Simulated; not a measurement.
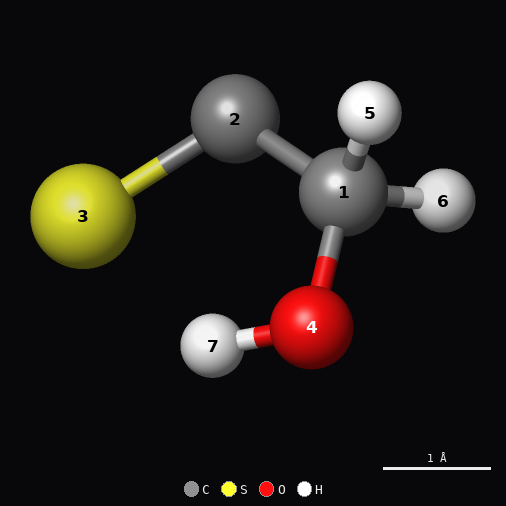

Orthographic view with a scale bar. Charge −1, singlet. The geometry was computed by an optimisation with PBE-D4/def2-SVPD. No frequency run is at hand to confirm it as a minimum.

Reconstruct the coordinates (Å) as seen: x to the right, y up, z towards the viewer, origin at the mean of the atomic positions.

```xyz
7
C2H3OS
C    0.54   0.23   0.13
C   -0.47   0.91  -0.76
S   -1.89   0.00  -0.93
O    0.24  -1.04   0.72
H    0.79   0.97   0.94
H    1.48   0.15  -0.48
H   -0.68  -1.21   0.37
```

Run time: the run behind this (7 atoms in its input) took 81 s on 2 threads of Arm Neoverse V2. The host was shared, and the program was a development build.
